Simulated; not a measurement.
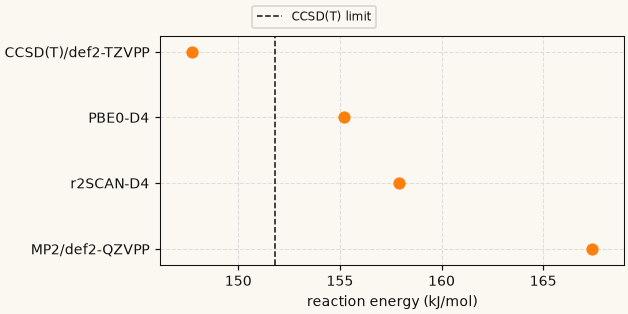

Electronic reaction energy of C₂H₈Cl₂GeSi (Cl[SiH](Cl)C[CH2][GeH3]) → SiCl₂ (Cl[Si]Cl) [singlet] + C₂H₈Ge (C[CH2][GeH3]) (SMILES in brackets) at several levels (functionals in def2-TZVPP unless a basis is named), isolated molecules at PBE0-D4 triple-zeta geometries, minima by their frequencies, no zero-point or thermal terms. The line is frozen-core CCSD(T) at the basis limit (MP2 extrapolated from triple and quadruple zeta, plus CCSD(T) less MP2 in a smaller set). The distance of CCSD(T)/def2-TZVPP and MP2/def2-QZVPP to the limit includes basis error. The limit lies 4.1 kJ/mol from CCSD(T)/def2-TZVPP, so the line itself is uncertain by a part of that.

Q: What do zero-point energy and temperature add?

A: Zero-point change −0.7 kJ/mol; at 298.15 K and 1 bar the CCSD(T) limit plus thermal terms gives an enthalpy of reaction of 152.7 and a free energy of 103.3 kJ/mol (harmonic PBE0-D4 modes, ideal gas).

Q: Give the values.

A:
```csv
level,kJ/mol,less CCSD(T) limit
CCSD(T)/def2-TZVPP,147.7,−4.1
PBE0-D4,155.2,3.4
r2SCAN-D4,157.9,6.1
MP2/def2-QZVPP,167.4,15.6
CCSD(T) limit,151.8,0.0
```

Caveats: no scalar relativity up to krypton; outer-core shells are correlated without core-valence functions, which makes the correlated values less sure; one conformer of each flexible molecule.
